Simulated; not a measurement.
**C₃Si: density, localisation and related maps**

| atom | x (Å) | y (Å) | z (Å) |
| --- | --- | --- | --- |
| Si | -0.1076 | -1.5705 | -0.1633 |
| C | 0.4447 | 0.0228 | 0.6061 |
| C | -0.4289 | 0.2062 | -0.5824 |
| C | 0.0918 | 1.3415 | 0.1396 |

Geometry: PBE-D4/def2-TZVP.

Level of theory: RKS PBE0-D4/def2-TZVP.

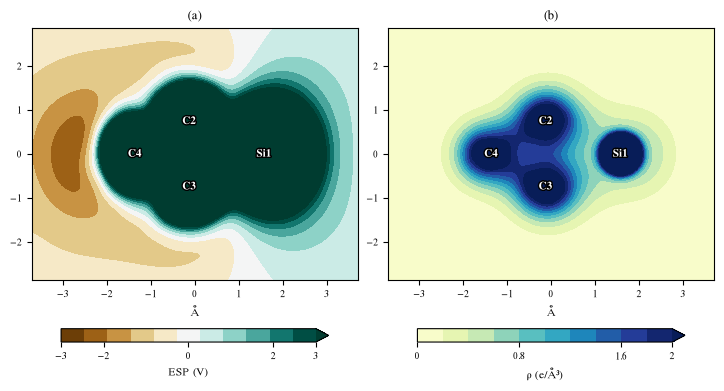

Figure 1. (a) electrostatic potential; (b) electron density on the molecular plane.

Question: What do the fields say about this system?

Answer:
- Atoms in the plane: Si and C.
- C–C (1.44 Å): the density is about 1.8 e/Å³ at the midpoint.
- C–Si (1.85 Å): ρ is about 0.89 e/Å³ halfway.
- C–C (1.49 Å): ρ is about 1.7 e/Å³ halfway.
- In this plane, outside the dense part of the molecule, the potential is most negative (−2.4 V) near C4.

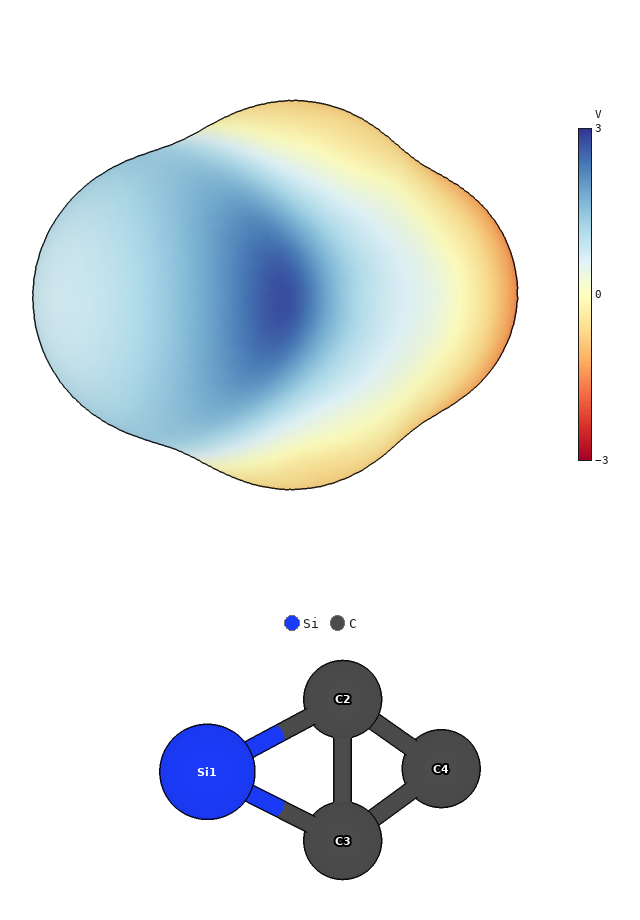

Figure 2. The molecular electrostatic potential painted on the density surface at 0.002 e/bohr³, seen at a tilt; the colour scale runs from red (negative) to blue (positive). The bare structure is drawn below in the same view.

Question: Where is the surface potential most negative and most positive?

Answer: The most negative region (about −2.0 V, or −46 kcal/mol for a unit charge) lies over C4, the most positive (about +2.7 V, or +62 kcal/mol for a unit charge) over Si1.

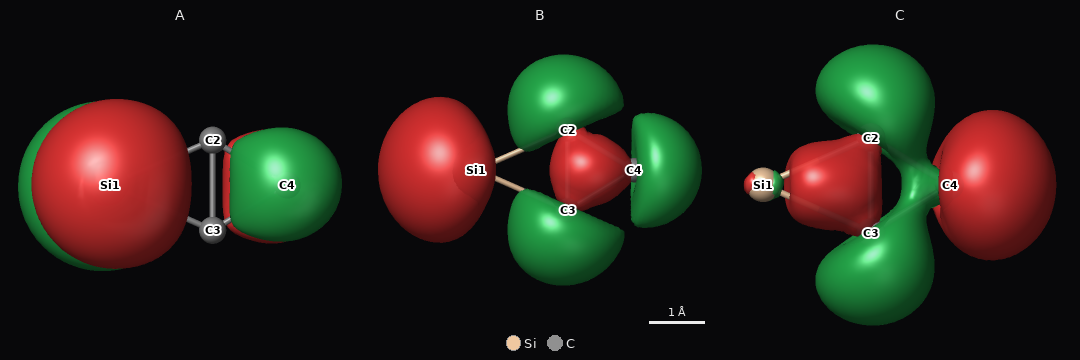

Figure 3. Three frontier orbitals at ±0.1 Å⁻³ᐟ² (green and red are the two phases), in no order.

Question: Which picture is the HOMO−1, the HOMO and the LUMO?

Answer: B is the HOMO−1 (−8.59 eV). Its weight (Hirshfeld) is mainly on Si1 (about 40 %), C2 (about 20 %), C3 (about 20 %) and C4 (about 15 %); it is symmetric in the molecular plane (an in-plane orbital: σ, lone-pair or in-plane π type). C is the HOMO (−6.86 eV). By Hirshfeld shares it lies mainly on C4 (about 45 %), C2 (about 25 %), C3 (about 25 %) and Si1 (about 5 %); it is symmetric in the molecular plane (an in-plane orbital: σ, lone-pair or in-plane π type). A is the LUMO (−3.91 eV). Its weight (Hirshfeld) is mainly on Si1 (about 65 %), C4 (about 20 %), C2 (about 5 %) and C3 (about 5 %); it changes sign across the molecular plane (π type).

Question: What is the HOMO–LUMO gap?

Answer: 2.95 eV between the orbital energies.

Cost: the PBE0-D4/def2-TZVP single point behind this (4 atoms in its input) took 0.7 s (wall time) on 4 threads of Arm Neoverse V2. Launch command: `dft run in.yaml --threads 4 --pin off --events-out ev --progress --plain --max-ram 3916MiB`. The host was shared with other jobs. The program was a development build.
